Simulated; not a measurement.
# Is the response still linear at 0.25 V/Å? 2H-MoSSe bilayer, AA

The dipole of a slab grows in proportion to a weak field along its normal. Does the weak-field slope carry to a strong field?

**Method.** Plane waves with PAW datasets (the program's set soft_2), PBE-D3(BJ); atoms held at their relaxed places, 18 Å of vacuum, dipole correction, cell area 8.95 Å², 18×18 k-points, smearing 0.02585 eV. Without field the slab has a gap of 1.00 eV.

| run | field (V/Å) | dipole (e·Å) |
| --- | --- | --- |
| run 1 | −0.03 | −0.08769 |
| run 2 | 0.00 | −0.07156 |
| run 3 | 0.03 | −0.05544 |
| run 4 | 0.25 | ? |

Q: Estimate the withheld value from the rows shown.

A least-squares line through the 3 rows shown has slope 0.537500 and intercept −0.071563; no row lies more than 0.00001 e·Å off it. A perfect conductor with that slope would be 180.95 × 0.53750 / 8.95 = 10.87 Å thick. At 0.25 it gives 0.537500 × 0.25 + (−0.071563) = 0.06281 e·Å, beyond the rows fitted. Rounding and scatter of the rows alone allow about ±0.00004 e·Å there.

The run itself gives 0.06317 e·Å: a miss of +0.00036 e·Å. That is under 1 % of the induced dipole, so the response is still linear.

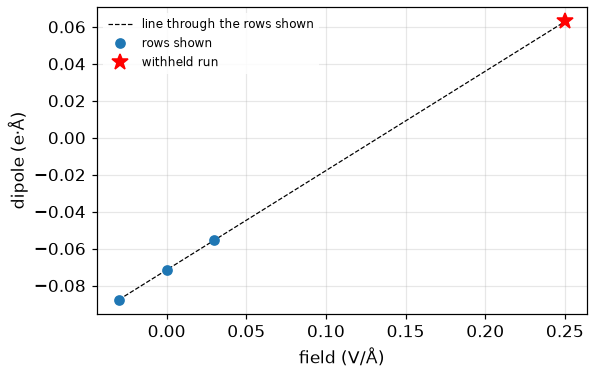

The fit and the withheld run.

Caveats: Ions are held, so this is the electronic response. Of the series that stay linear within 1 %, this collection keeps about one in seven, and it keeps all that bend.

Wall times in the study that this comes from, which may hold more runs than are used here (MoSeS, 6 atoms, cutoff 420 eV), all on 4 threads of Arm Neoverse V1, shared host:

| run | level | k-mesh | runs | wall time |
| --- | --- | --- | --- | --- |
| cell relaxation | PBE-D3(BJ) | 12×12×1 | 1 | 89 s |
| SCF, bands and DOS | PBE-D3(BJ) | 18×18×1 | 2 | 34 to 36 s each |
| SCF and bands | PBE-D3(BJ) | 18×18×1 | 4 | 23 to 25 s each |
| relaxation of atoms | PBE-D3(BJ) | 12×12×1 | 2 | 18 to 19 s each |
| SCF and bands | PBE, spin-orbit | 12×12×1 | 2 | 97 s to 1.7 min each |
